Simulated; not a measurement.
# InSe: band-structure calculation

The run: band-structure calculation of InSe (2 atoms in the cell). Method and program: DFT r2SCAN, scalar-relativistic, plane waves, PAW, no spin polarisation.

The structure was made by a generator, so it may or may not be a known phase. Figures and captions count atoms from 1; the log counts them from 0 in places.

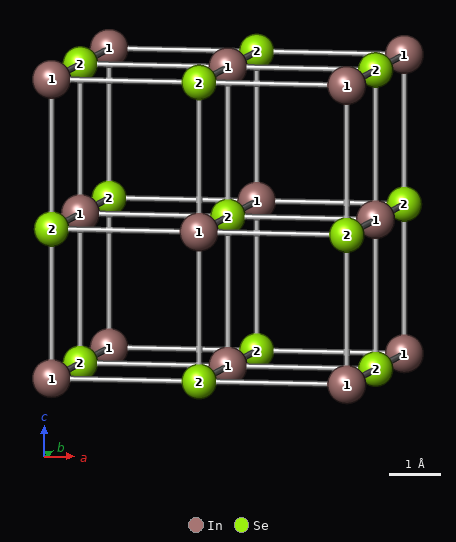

The structure as given in the input (ball-and-stick view of the cell 4 times as large as that of the calculation, set on its symmetry axes, seen slightly off an axis; atoms are numbered from 1 in the order of the input). An atom can appear more than once, as a periodic image. Near neighbours in the periodic cell (some may lie outside the picture): In has 6 Se at 2.96 Å; Se has 6 In at 2.96 Å.

## Input
```yaml
crystal:
  lattice:
    - [0.0, 2.9627342722, 2.9627342722]
    - [2.9627342722, 0.0, 2.9627342722]
    - [2.9627342722, 2.9627342722, 0.0]
  atoms:
    - { symbol: In, position: [0.0, 0.0, 0.0] }
    - { symbol: Se, position: [0.5, 0.5, 0.5] }
basis:
  ecutwfc: 500
kpoints:
  mp_grid: { grid: [16, 16, 16] }
  band_path:
    path:
      - [[0.0, 0.0, 0.0], [0.5, 0.0, 0.5], [0.625, 0.25, 0.625]]
      - [[0.375, 0.375, 0.75], [0.0, 0.0, 0.0], [0.5, 0.5, 0.5], [0.5, 0.25, 0.75], [0.5, 0.0, 0.5]]
    npoints: 14
hamiltonian:
  xc: r2scan
scf:
  occupations: { method: gaussian, width: 0.1 }
  n_extra_bands: 6
output:
  forces: true
  stress: true
  eigenvalues: true
  populations: true
  dos: { projected: true, de: 0.02, nscf_kmesh: { grid: [20, 20, 20] } }
  bader: true
  write_density: true
  write_potential: true
  elf: true
  volumetric_format: npy
```

Machine: 1 thread of Intel Xeon @ 2.50GHz (Skylake/Cascade Lake), 12 GiB of memory available, shared host.

Launch command:
```bash
dft run input.yaml --threads 1 --pin off --max-ram 2560MiB --backend cpu --events-out ev --progress --plain --runs-dir out
```

## Output
```
scf.n_extra_bands = 6 over 15 filled bands (N_el = 29.0): the run solves 21 bands
Engine: dft, x86_64-unknown-linux-gnu
Pseudopotentials: kind: paw
Pseudopotential: In, paw, valence charge 13, recommended cutoff 500 eV (meta_gga), In.paw
Pseudopotential: Se, paw, valence charge 16, recommended cutoff 500 eV (meta_gga), Se.paw
Functional definition: r2SCAN
  parameter k0 = 0.174
  parameter k1 = 0.065
  parameter a1 = 4.9479
  exchange = r2scan_x(k0 = k0, k1 = k1, a1 = a1)
  correlation = r2scan_c
Crystal: 2 atoms, lattice volume = 52.013 Å³
Basis set: ecut = 500 eV, 1363 PW (Γ), exchange–correlation on 128×128×128 points (64 copies of the dense FFT grid, shifted against one another)
Bands: 21, of which v1, the nominal top of the filled ones, is band 15 counted from 1 (14 counted from 0)
Symmetry: 48 space group operations
Space group: Fm-3m (ITA 225), of the structure as read, at distance tolerance 3.7e-5 Å
k-points: 145 of 4096
Non-local potential: In, projectors of the file, l = 0: 2, l = 1: 2, l = 2: 2, l = 3: 2
Non-local potential: Se, projectors of the file, l = 0: 2, l = 1: 2, l = 2: 3, l = 3: 1
PAW form: soft (Blöchl's): semilocal exchange-correlation on the pseudo side does not see the compensation charge
PAW frozen core: In, regenerated for the run's functional (the file was generated under x = pbe(κ = 0.804, μ = 0.2195149727645171), c = pbe(β = 0.06672455060314922))
PAW frozen core: Se, regenerated for the run's functional (the file was generated under x = pbe(κ = 0.804, μ = 0.2195149727645171), c = pbe(β = 0.06672455060314922))
PAW one-centre angular grid: In, 590 points (default); XC on 289 of its mesh's 2783 points in the sphere
PAW one-centre angular grid: Se, 590 points (default); XC on 160 Gauss nodes
Initial density: superposition of atomic densities (neutral atoms: chi_scale 0, normalization atom), corrected by the library's trained network
Initial wavefunctions: pseudopotential atomic-orbital guess
Functional: x = r2scan, c = r2scan; τ floored in thin density (d = 2e-4 eV/Å³)
SCF iter   1: F=—  HF=-11091.026796 eV  |F-HF|=—  |Δ(HF+E_count)|=         —  Δρ=6.64e-3  dr2=1.91e-2  dr2_τ=2.19e-3  ethr=1.77e-3  ⟨swp⟩=6.0  Hψ=15015  notcnv=0  defer=3
preconditioner: auto → Kerker (q_TF=auto, 2.475 Å⁻¹)  [metal: Δε(μ)=0.017 eV  Ē_g=17.536 eV  σ=0.100 eV  W_gap=0.10  n_scr=14 (ndim 8)  ℏωp=22.4 eV  f_vac=0.015  D(μ)=0.91/eV (n_scr^D=0)]
SCF iter   2: F=—  HF=-11091.033660 eV  |F-HF|=—  |Δ(HF+E_count)|=   6.86e-3  Δρ=3.16e-3  dr2=5.52e-3  dr2_τ=1.48e-4  ethr=6.59e-5  ⟨swp⟩=2.0  Hψ=6206  notcnv=0  defer=300
SCF iter   3: F=—  HF=-11091.033322 eV  |F-HF|=—  |Δ(HF+E_count)|=   3.38e-4  Δρ=1.15e-3  dr2=1.01e-3  dr2_τ=9.47e-6  ethr=1.90e-5  ⟨swp⟩=2.0  Hψ=4128  notcnv=0  defer=300
SCF iter   4: F=—  HF=-11091.033344 eV  |F-HF|=—  |Δ(HF+E_count)|=   2.23e-5  Δρ=3.00e-4  dr2=2.93e-5  dr2_τ=2.40e-6  ethr=3.50e-6  ⟨swp⟩=2.0  Hψ=3401  notcnv=0  defer=300
SCF iter   5: F=—  HF=-11091.033349 eV  |F-HF|=—  |Δ(HF+E_count)|=   4.69e-6  Δρ=1.28e-4  dr2=6.12e-6  dr2_τ=1.54e-7  ethr=1.01e-7  ⟨swp⟩=2.0  Hψ=4856  notcnv=0  defer=300
SCF iter   6: F=—  HF=-11091.033352 eV  |F-HF|=—  |Δ(HF+E_count)|=   3.64e-6  Δρ=2.67e-5  dr2=2.20e-7  dr2_τ=7.65e-9  ethr=2.11e-8  ⟨swp⟩=2.0  Hψ=4133  notcnv=0  defer=300
SCF iter   7: F=-11091.033352 eV  HF=-11091.033352 eV  |F-HF|=7.37e-9  |Δ(HF+E_count)|=   1.23e-7  Δρ=5.35e-6  dr2=2.33e-8  dr2_τ=3.32e-10  ethr=3.45e-10  ⟨swp⟩=12.4  Hψ=23049  notcnv=0
SCF 1 converged in 7 iterations: F = -11091.033352 eV  dr2 = 2.33e-8
  greatest PAW one-centre occupation: 1.000 electrons in one spin orbital (limit 2), on the Se atom at site 1 (counted from 0), in its partial waves of l = 2
```

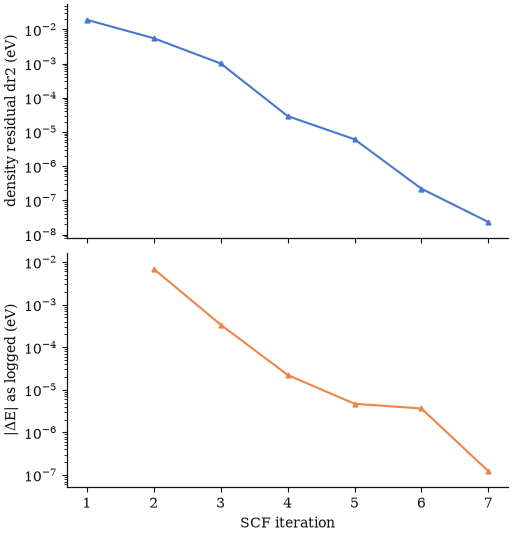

Convergence of the self-consistent field: density residual dr2 and size of the energy change against the SCF iteration. The residual falls at every step.

```
NSCF: frozen V_eff on 86 k-points
NSCF: frozen V_eff on 256 k-points
SCF converged after 7 iterations
Free energy (F): -11091.033352 eV
Harris-Foulkes:  -11091.033352 eV  (|F-HF|=7.37e-9)
Internal energy: -11091.028964 eV  (E = F + TS)
E sigma→0 (E₀):  -11091.031158 eV
Entropy (-TS):   -0.004389 eV (-2.194 meV/atom)
Fermi energy:    9.168014 eV
--- Per-component energies (eV) ---
  E_band       = -431.018986
  E_kinetic    = 359.151462
  E_local      = -3533.120270  (includes V_loc(G=0)·N_el)
  E_nonlocal   = -227.432727
  E_hartree    = 1636.630526
  E_xc         = -299.164771
  E_vxc        = -211.995969  (∫ρ·V_xc dr)
  E_paw        = -6107.837606  (= ΣΔE_a)
  E_vpaw       = -103.336045  (= ΣTr[D̂ρ^β])
  E_aug_tail   = -0.000202  (compensation charges beyond the density's cutoff)
  E_vtau       = 12.450160  (kinetic-family band-sum trace: ∫τ·v_τ [+ j·A + Jᵃ·Aᵃ] dr)
  E_ewald      = -2918.456151
  E_core_change = -0.799224  (= ΣΔE_core)
  E_smearing   = -0.004389  (= −TS)
  E_closure    = -0.000000  (closes the sum)
  Σ components = -11091.033352   (vs F -11091.033352, Δ=0.00e0)
--- Forces (eV/Å), atoms counted from 1 ---
  atom   1  In    -0.00000000     0.00000000     0.00000000
  atom   2  Se     0.00000000    -0.00000000     0.00000000
  max |Σ_I F_I| component: 1.35e-30 eV/Å
--- Stress (GPa, compression-positive) ---
       -1.692357      -0.000000       0.000000
       -0.000000      -1.692357      -0.000000
       -0.000000       0.000000      -1.692357
  P = ⅓ Tr σ = -1.6924 GPa (-16.924 kbar)
--- Band table (eV; the first three rows and the last of 145) ---
  k-point 0: bands = ["-39.7589", "-39.7589", "-39.7559", "-39.7559", "-39.7559", "-6.2085", "-6.2085", "-6.2028", "-6.2028", "-6.2028", "-5.4790", "6.2596", "6.8006", "6.8006", "6.8006", "15.8192", "15.8192", "15.8192", "15.9649", "15.9649", "15.9649"]
  k-point 1: bands = ["-39.7589", "-39.7589", "-39.7559", "-39.7559", "-39.7559", "-6.2099", "-6.2099", "-6.2027", "-6.2015", "-6.2015", "-5.4521", "5.6709", "6.8070", "6.8070", "7.3760", "15.1624", "15.3908", "15.3908", "16.1625", "16.1625", "16.2572"]
  k-point 2: bands = ["-39.7589", "-39.7589", "-39.7559", "-39.7559", "-39.7559", "-6.2143", "-6.2143", "-6.2027", "-6.1973", "-6.1973", "-5.3738", "4.8895", "6.8262", "6.8262", "8.1137", "14.3502", "14.6971", "14.6971", "16.2909", "16.4478", "16.4478"]
  k-point 144: bands = ["-39.7589", "-39.7588", "-39.7558", "-39.7558", "-39.7557", "-6.5228", "-6.2179", "-6.1890", "-6.1890", "-6.1459", "-3.9489", "3.6599", "4.3491", "4.3491", "9.2141", "12.4362", "14.8263", "14.8263", "18.4151", "18.4151", "22.1018"]
--- Löwdin populations: 2 sites ---
  site symbol       q [e]
     0     In     12.7399
     1     Se     16.2198
  spilling = 0.001388 (of n_electrons = 29.000000)
--- Bader charges: 2 sites ---
  site symbol  charge [e]  shift [e]
     0     In      0.8871     0.0000
     1     Se     -0.8871     0.0000
  estimated error of the sums over rays = 4.2e-4 e
```

## File populations.tsv
```
# site	symbol	l	j	q
# orbitals = lowdin
# n_electrons = 29.000000
# spilling = 0.001388
0	In	0_5S	-	1.424876
0	In	1_5P	-	1.319839
0	In	2_4D	-	9.995233
1	Se	0_4S	-	1.748013
1	Se	1_4P	-	4.472275
1	Se	2_3D	-	9.999522
```

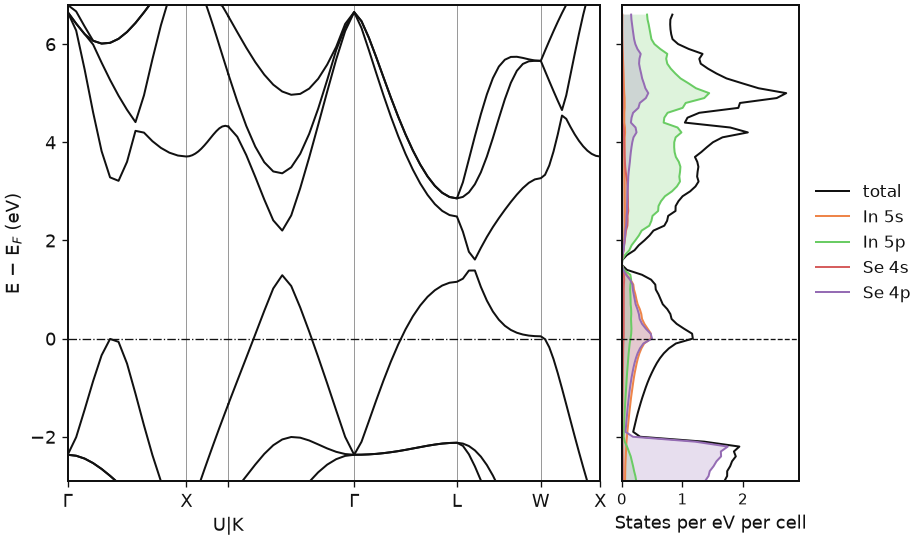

Band structure along Γ–X–U|K–Γ–L–W–X and density of states (projected on Löwdin-orthogonalised atomic shells), with energies from the Fermi level. Bands cross the Fermi level: a metal at this level of theory.

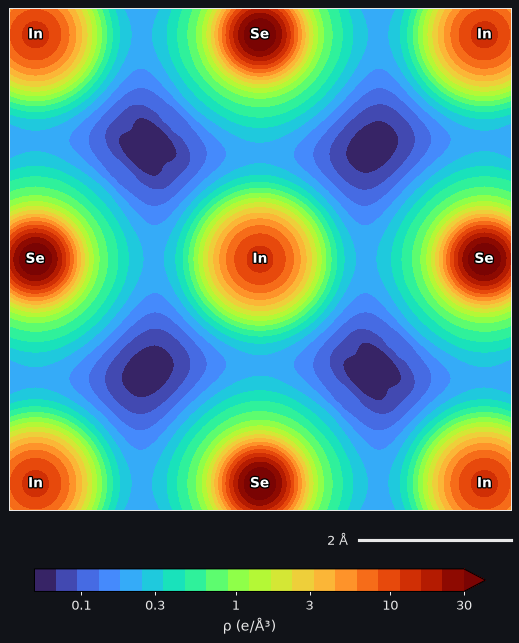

Valence electron density on the (001) plane of the conventional cell. The section cuts through In and Se sites. In–Se (2.96 Å): ρ at the midpoint is about 0.23 e/Å³. Away from the nuclei the density in this plane falls to 0.05 e/Å³ at its lowest. Core electrons are frozen (PAW), so the fields are smoothed inside the atomic spheres.

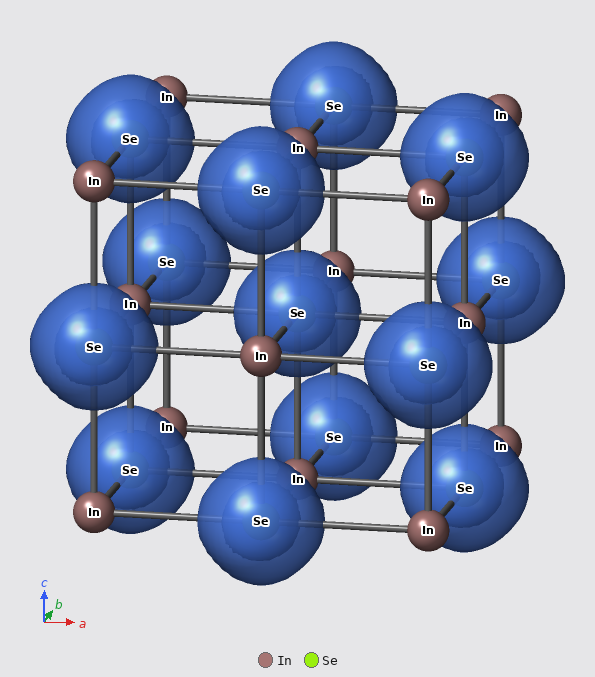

Isosurface of the electron localisation function at 0.75 (blue), seen slightly off an axis. Core shells and regions of very low density are left out. Sticks mark near contacts. The outline is the cell set on symmetry axes. Profiles from the grid: In–Se (2.96 Å): the ELF peaks at about 0.80 in the valence shell of Se, 0.9 Å from its nucleus, and drops to about 0.20 between the two atoms; a polar contact without a shared pair, in a metal.

## Results in brief

- outcome: converged
- space group (tolerance 0.01 Å): Fm-3m (225)
- electrons treated: 29
- free energy: −11091.0334 eV
- Fermi energy: 9.168 eV
- gap on the k-point mesh: none (metallic)
- pressure: −1.69 GPa
- largest force (length of the vector): under 0.001 eV/Å
- wall time: 84 s
- peak memory: 0.66 GiB
